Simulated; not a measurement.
# A failed many-body run on OsClF (1T monolayer (Janus))

Aim: the G0W0 gap of OsClF (1T monolayer (Janus)). The first input has a fault.

Program: an electronic-structure code. Level of theory: G0W0 on PBEsol, plane waves, PAW. Results are calculated unless marked as measured.

**1. The structure**

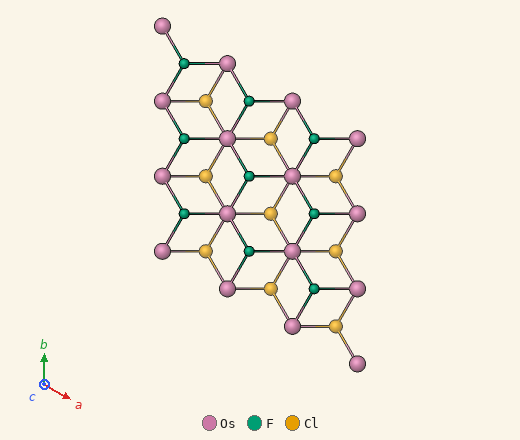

The starting structure, seen from above (osmium pink, fluorine teal, chlorine orange). 3×3×1 cells are drawn. Some periodic images of atoms are drawn too.

The cell holds 3 atoms: 1 Os, 1 F and 1 Cl. Cell: a = 3.437 Å, b = 3.437 Å, c = 27.400 Å, α = 90.0°, β = 90.0°, γ = 120.0°. Vacuum lies along c.

The structure was relaxed with PBEsol. The runs that relaxed it are not among those shown. Spin-orbit coupling is left out unless a step names it. The default PAW set here is soft_2. Its files were made with PBE. The Coulomb interaction is cut off across the vacuum.

**2. First try**

The input, input.yaml:

```yaml
crystal:
  lattice:
    - [3.436665523, 0.0, 0.0]
    - [-1.7183327615, 2.9762396473, 0.0]
    - [0.0, 0.0, 27.4]
  atoms:
    - { symbol: Os, position: [0.0, 0.0, 0.4997844686] }
    - { symbol: F, position: [0.3333333333, 0.6666666667, 0.5383268883] }
    - { symbol: Cl, position: [0.6666666667, 0.3333333333, 0.4616731117] }
  periodic: [true, true, false]
kpoints:
  mp_grid: { grid: [6, 6, 1] }
hamiltonian:
  xc: pbesol
scf:
  occupations: { method: fixed }
gw:
  n_empty_bands: 295
  ecut_chi: 60
  qp_bands: [v2, c2]
  qp_kpoints: band_edges
  screening: { model: analytic_continuation }
```

The run is started by

```sh
$ dft run input.yaml --threads 8 --pin off --max-ram 13824MiB --backend cpu --events-out ev --progress --plain --runs-dir out
```

Numbers of over 12 decimals in the logs are rounded to 6 here.

Output:

```text
Error: YAML parse error: error: line 22 column 23: unknown variant `analytic_continuation`, expected one of godby_needs, contour_deformation
  --> <input>:22:23
   |
20 |   qp_bands: [v2, c2]
21 |   qp_kpoints: band_edges
22 |   screening: { model: analytic_continuation }
   |                       ^ unknown variant `analytic_continuation`, expected one of godby_needs, contour_deformation
```

The job ended after 0.03 s (8 threads of Arm Neoverse N1, shared host; peak memory 0.022 GiB).

Q: What is the fault?

The run ended with an error.

The program's message: “Error: YAML parse error: error: line 22 column 23: unknown variant `analytic_continuation`, expected one of godby_needs, contour_deformation”

The fault: unknown screening model. The program knows two models, a plasmon pole and contour deformation.

**3. A better input**

G0W0 replaces the xc potential by the self-energy, built once from these orbitals. Only a window of levels is corrected, while the sums run over the empty bands that the input names.

Changes to input.yaml since step 2:

```diff
@@ -16,7 +16,8 @@
   occupations: { method: fixed }
+  convergence: { dr2_threshold: 1.0e-10 }
 gw:
-  n_empty_bands: 295
-  ecut_chi: 60
+  n_empty_bands: 372
+  ecut_chi: 70.0
   qp_bands: [v2, c2]
   qp_kpoints: band_edges
-  screening: { model: analytic_continuation }
+  screening: { model: contour_deformation }
```

Output:

```text
[...]
Crystal: 3 atoms, lattice volume = 280.257 Å³
Basis set: ecut = 420 eV, 5431 PW (Γ)
Bands: 19, of which v1, the nominal top of the filled ones, is band 15 counted from 1 (14 counted from 0)
Symmetry: 6 space group operations
[...]
k-points: 7 of 36 (time reversal used)
[...]
SCF iter   1: F=—  HF=-13109.785636 eV  |F-HF|=—  |Δ(HF+E_count)|=         —  Δρ=5.45e-3  dr2=1.11e-1  ethr=1.77e-3  ⟨swp⟩=7.9  Hψ=869  notcnv=0  defer=14
[...]
SCF iter  11: F=-13109.766772 eV  HF=-13109.766772 eV  |F-HF|=2.18e-11  |Δ(HF+E_count)|=  4.27e-10  Δρ=1.48e-7  dr2=5.73e-11  ethr=1.00e-12  ⟨swp⟩=16.0  Hψ=739  notcnv=0
SCF 1 converged in 11 iterations: F = -13109.766772 eV  dr2 = 5.73e-11
[...]
NSCF: frozen V_eff on 7 k-points
G₀W₀ screening: q 1/7
[... further progress lines ...]
SCF converged after 11 iterations
Free energy (F): -13109.766772 eV
[...]
0    15     -4.9456   -23.2485     2.8396   -20.1833  0.6588    -5.1745    -5.1712  root
     0    16     -2.2989   -17.7188    -4.6236   -23.2400  0.6336    -1.3291    -1.4013  root
     0    17     -2.2989   -17.7188    -4.6236   -23.2400  0.6336    -1.3291    -1.4013  root
     1    14     -5.9645   -25.8354     3.5390   -22.1805  0.6269    -6.0816    -6.0804  root
     1    15     -4.8824   -25.1990     3.1539   -21.8347  0.6602    -5.0954    -5.0927  root
     1    16     -3.0112   -15.3230    -4.1071   -20.2692  0.6833    -2.1133    -2.1721  root
     1    17     -2.4100   -17.6333    -4.6714   -23.2056  0.6408    -1.4271    -1.5092  root
     2    14     -5.4333   -26.5921     3.4319   -23.0287  0.6498    -5.5660    -5.5648  root
[...]
6    14     -5.6768   -25.8148     2.8178   -22.8936  0.6537    -5.7808    -5.7802  root
     6    15     -5.2241   -26.3244     3.4462   -22.6859  0.6592    -5.4187    -5.4164  root
     6    16     -3.2443   -18.1385    -3.6857   -22.6788  0.6695    -2.3317    -2.3898  root
     6    17     -2.4930   -19.1533    -4.9912   -25.0377  0.6340    -1.5085    -1.5997  root
[key lines of the parts left out:]
Fermi energy:    -4.882430 eV
```

It took 2.4 min on 8 threads; peak memory 4.9 GiB.

Numbers from this step:

- bands summed: 387
- plane waves in the screening matrix: 391
- q-points in the mesh: 36
- G0W0 gap on the mesh: 2.551 eV
- k of the valence top: 0, 0.1667, 0
- k of the conduction bottom: 0, -0.5, 0
- starting gap on the mesh: 1.424 eV
- Z at the valence top: 0.6602
- Z at the conduction bottom: 0.6746
- least direct G0W0 gap on the computed points: 2.800 eV

The gap on the mesh goes from 1.42 eV to 2.55 eV, a correction of +1.13 eV. Between the two edge states, bare exchange in place of the xc potential would open the gap by 8.58 eV, and correlation takes back 7.45 eV.

**4. Summary of results**

```
first try  : refused after 0.03 s
better run : G0W0 gap on the mesh 2.55 eV (6×6×1 mesh, 372 empty bands, screening to 70 eV)
```

The second run differs in: empty bands, screening cutoff (eV) and frequency model. Bands and cutoff are finite, so the gap is not at the basis limit. The miss can reach some tenths of an eV and take either sign; the mesh is an error of its own. The mesh in the plane is coarse for a sheet; gap and any exciton binding can still move on denser ones. The runs have no spin polarisation. For a closed low-spin shell that is the natural state; where a d or f shell is open it is a constraint, and the gap is then not the crystal's own. With d states at the gap, one-shot GW leans hard on its start. The many-body steps are scalar-relativistic: spin-orbit coupling is not in them.

[Paths, hosts, dates, memory and timing lines, banners, echoed tables and standing remarks are left out of the program output.]

[Logs are printed without paths, hosts, clocks, repeated set-up lines and the standing remarks that a program may print on its own settings, such as how far it seeks lower states.]

[Runs of the session that timed out or met a known fault of the program may be left out.]

[Cells called generated may have been cut or substituted from an entry of the Crystallography Open Database or the Materials Project.]

[Hosts, paths, dates, database ids (printed as entryN), source tags and the programs' standing remarks are cut or masked in the printed files.]
